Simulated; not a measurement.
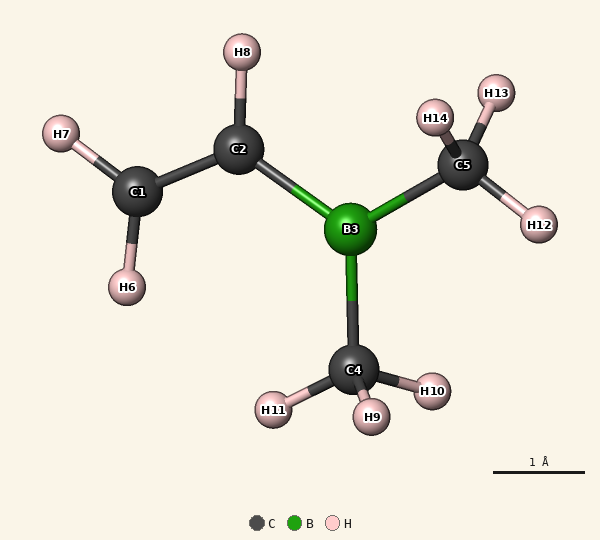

Fig. 1: The input geometry of the first run (ball-and-stick view, seen at a tilt; atoms are numbered from 1 in the order of the input). Bond lengths as drawn: B–C 1.56 to 1.57 Å, C–C 1.33 Å and C–H 1.09 to 1.10 Å.

# Two runs on C4H9B

System: C4H9B, SMILES C=CB(C)C.
Method of the first run: RKS revPBE-D4/def2-TZVPP.

The geometry comes from this level: PBE0-D4/def2-TZVP. Text and figures count atoms from 1; the logs count them from 0 in places.

**The input, the first run**
```yaml
crystal:
  periodic: [false, false, false]
  atoms:
    - {symbol: C, position_ang: [-2.208707, -0.327416, 0.127694]}
    - {symbol: C, position_ang: [-1.184422, 0.250678, -0.503018]}
    - {symbol: B, position_ang: [0.307126, 0.092650, -0.079668]}
    - {symbol: C, position_ang: [0.747263, -0.769872, 1.152194]}
    - {symbol: C, position_ang: [1.392194, 0.834970, -0.937843]}
    - {symbol: H, position_ang: [-2.054968, -0.958347, 0.998292]}
    - {symbol: H, position_ang: [-3.239852, -0.200764, -0.191027]}
    - {symbol: H, position_ang: [-1.425445, 0.869073, -1.368989]}
    - {symbol: H, position_ang: [1.316823, -0.141342, 1.848115]}
    - {symbol: H, position_ang: [1.459231, -1.536156, 0.821201]}
    - {symbol: H, position_ang: [-0.046919, -1.264132, 1.713668]}
    - {symbol: H, position_ang: [2.422405, 0.699993, -0.602969]}
    - {symbol: H, position_ang: [1.325719, 0.510731, -1.984263]}
    - {symbol: H, position_ang: [1.176755, 1.910734, -0.964388]}
basis:
  gaussian: {orbitals: def2-TZVPP}
hamiltonian: {xc: {name: revPBE}, dispersion: d4}
output: {orbitals: {seedname: orbitals}}
```

Launched with:
```bash
dft run in.yaml --threads 4 --pin off --events-out ev --progress --plain --max-ram 10444MiB
```

Hardware: 4 threads of Arm Neoverse V2, 23 GiB of memory available, shared host.

**Output (the first run)**
```
Functional definition: revPBE
  parameter kappa = 1.245
  parameter beta = 0.06672455060314922
  exchange = pbe_x(kappa = kappa, mu = beta*pi^2/3)
  correlation = pbe_c(beta = beta)
1420 factors; their error is unknown
mean field evaluation 1: about -4951.4827 eV, gradient 9.2e1 eV
mean field evaluation 2: about -4925.2604 eV, gradient 1.3e2 eV
mean field evaluation 4: about -4970.2585 eV, gradient 2.0e1 eV
mean field evaluation 8: about -4971.3249 eV, gradient 2.7e-1 eV
mean field evaluation 16: about -4971.2909 eV, gradient 6.1e-4 eV
mean field -4971.29085234 eV, -182.6915691616 hartree, gradient 6.7e-5 eV, S^2 0.000000; 0 other end points of the search recorded, 0 dependent functions left out
reference -4971.29091297 eV, -182.6915713895 hartree; 19, 19 occupied and 262, 262 virtual orbitals, 1420 factors
Total energy: -4972.12771771 eV, -182.7223233967 hartree
```

For the second run the input was changed thus:
```diff
-hamiltonian: {xc: {name: revPBE}, dispersion: d4}
+hamiltonian: {xc: lda}
```

How does the second run compare with the first run?

The total energies belong to different models, so their difference says nothing on which is more stable or more accurate. The HOMO goes from −6.90 to −7.16 eV. The LUMO goes from −2.22 to −2.55 eV.

**Output (the second run)**
```
Functional definition: SPW92
  exchange = slater_x
  correlation = pw_c
1420 factors; their error is unknown
mean field evaluation 1: about -4901.0159 eV, gradient 9.9e1 eV
mean field evaluation 2: about -4869.1127 eV, gradient 1.4e2 eV
mean field evaluation 4: about -4922.4891 eV, gradient 2.3e1 eV
mean field evaluation 8: about -4923.9046 eV, gradient 2.7e-1 eV
mean field evaluation 16: about -4923.8727 eV, gradient 5.4e-4 eV
mean field -4923.87269868 eV, -180.9489841556 hartree, gradient 7.0e-5 eV, S^2 0.000000; 0 other end points of the search recorded, 0 dependent functions left out
reference -4923.87274241 eV, -180.9489857627 hartree; 19, 19 occupied and 262, 262 virtual orbitals, 1420 factors
Total energy: -4923.87274241 eV, -180.9489857627 hartree
```

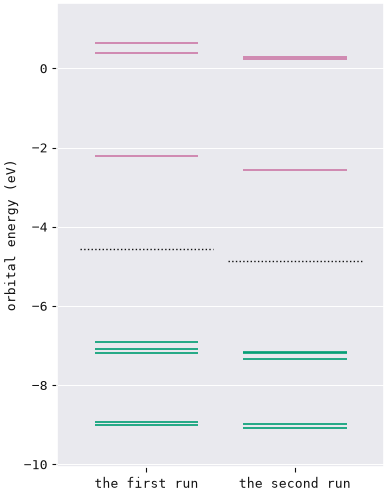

Fig. 2: The five highest filled and three lowest empty orbital energies of the two runs; the dotted lines part filled from empty levels. The HOMO–LUMO gap is 4.68 eV in the first run and 4.61 eV in the second run.

**The two runs side by side**

```tsv
quantity	the first run	the second run
outcome	converged	converged
total energy (hartree)	−182.722323	−180.948986
HOMO (eV)	−6.90	−7.16
LUMO (eV)	−2.22	−2.55
basis functions	281	281
wall time (shared host)	2.4 s	1.5 s
```
